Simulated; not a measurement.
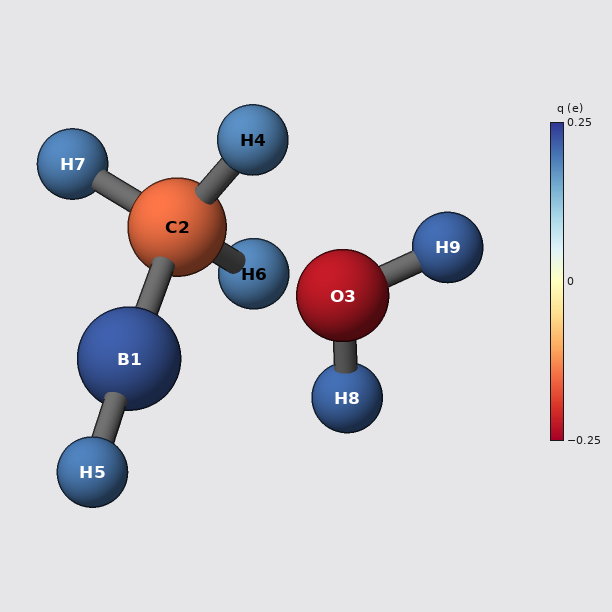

Atoms are coloured by their Mulliken charges. State: charge +1, singlet. The geometry was computed by an optimisation with PBE-D4/def2-SVP. No frequency run is at hand to confirm it as a minimum. Level of theory: RKS PBE-D4/def2-SVP.

Give the Mulliken charges atom by atom.

```tsv
atom	value (e)
B1	0.22
C2	−0.14
O3	−0.22
H4	0.18
H5	0.19
H6	0.18
H7	0.19
H8	0.21
H9	0.21
```

Mulliken values depend strongly on the basis set and can even reverse the polarity of a bond.

The run behind this (9 atoms in its input) took 25 s on 2 threads of Arm Neoverse V2. The host was shared, so the time is rough. The program was a development build.
